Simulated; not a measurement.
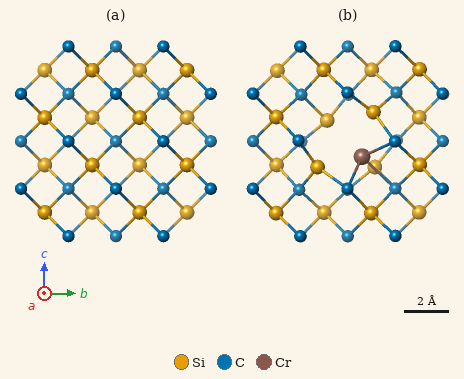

Left: perfect SiC. Right: the same region with one point defect, after relaxing the atoms in a supercell of 64 sites. Style: ball-and-stick. Shown: the atoms within 5.4 Å of one point, in a slice 5.0 Å thick across the line of sight, along the a axis.

Computed with an electronic-structure code, DFT, PBEsol, PAW, plane waves. Settings: plane-wave cutoff 420 eV; k-point mesh 1 × 1 × 1; mesh shifted by (0.25, 0.25, 0.25); collinear spin. Fermi-Dirac smearing of 0.01 eV. A uniform background neutralises the charged cell. The axes drawn are those of the host's conventional cell.

Which defect is it?

A carbon atom is replaced by chromium.

The charge state of the cell is +1.

What does the relaxation do around it?

In the host the C atom has 4 Si at 1.89 Å; the Cr atom ends with 3 Si at 2.18 Å, 3 C at 2.22 to 2.25 Å. Of the host's atoms, a silicon atom moves furthest from its site, by 0.35 Å. The Cr atom itself moves 1.16 Å from where it was put. The cell's net moment is 1.00 μB.

Limits of the set-up: the cell is charged, on a uniform background, and energies carry no finite-size correction.

The PBEsol relaxation behind this (64 atoms in its input) took 2 min of wall time on 7 threads of Arm Neoverse V2. Command: `dft run in.yaml --threads 7 --pin off --max-ram 13300MiB --runs-dir r --events-out ev --progress --plain`. The machine was shared, and the program was a development build.
